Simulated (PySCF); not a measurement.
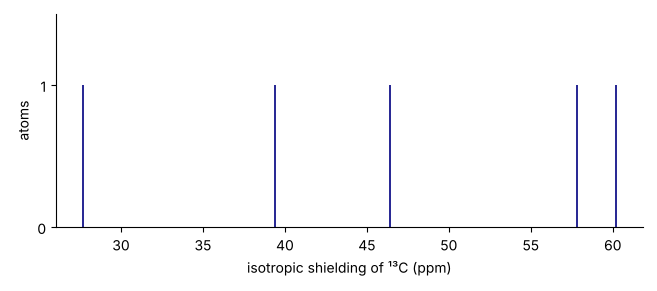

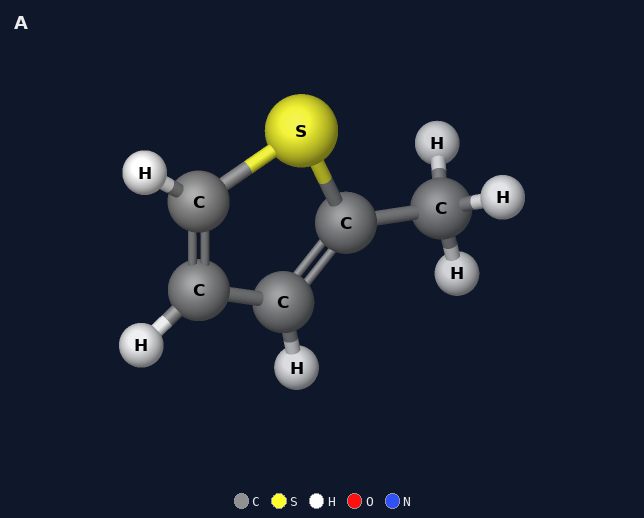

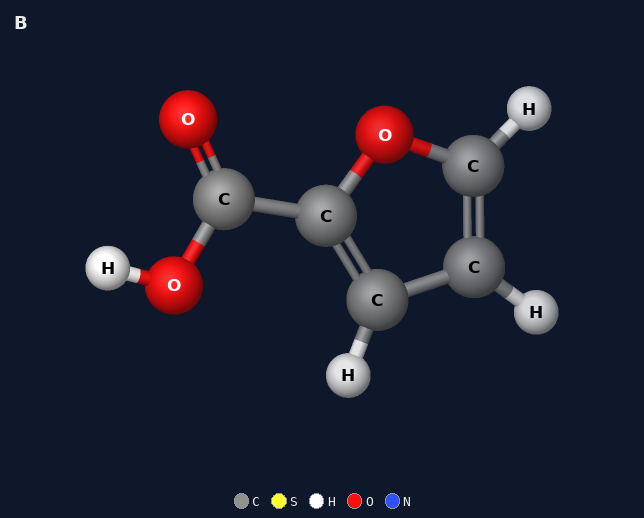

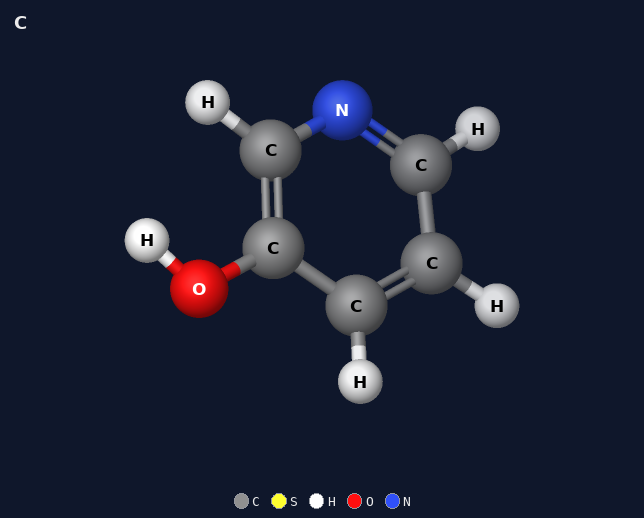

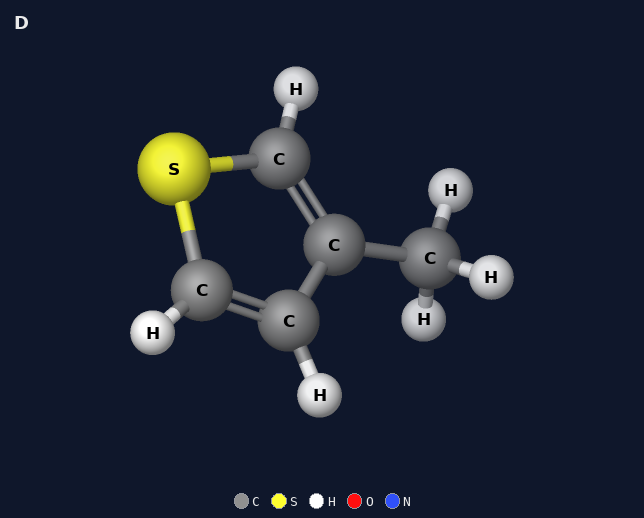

The sticks are computed shieldings of one of the molecules, for one fixed geometry (GFN2-xTB) with near-equal lines merged to their mean. Low shielding means a high chemical shift. Method: GIAO PBE0/pcSseg-1 NMR shielding, non-relativistic, gas phase (PySCF 2.14.0).

Question: Match the spectrum to a structure.

Answer: C, `Oc1cccnc1`. Its 5 C atoms give lines at 27.7, 39.4, 46.4, 57.8, 60.2 ppm.

Cost: 4 timed runs behind this (PBE0/pcSseg-1 NMR shielding; inputs of 12 atoms) needed 8.9 to 14 s of wall time each, on one thread (processor not recorded).
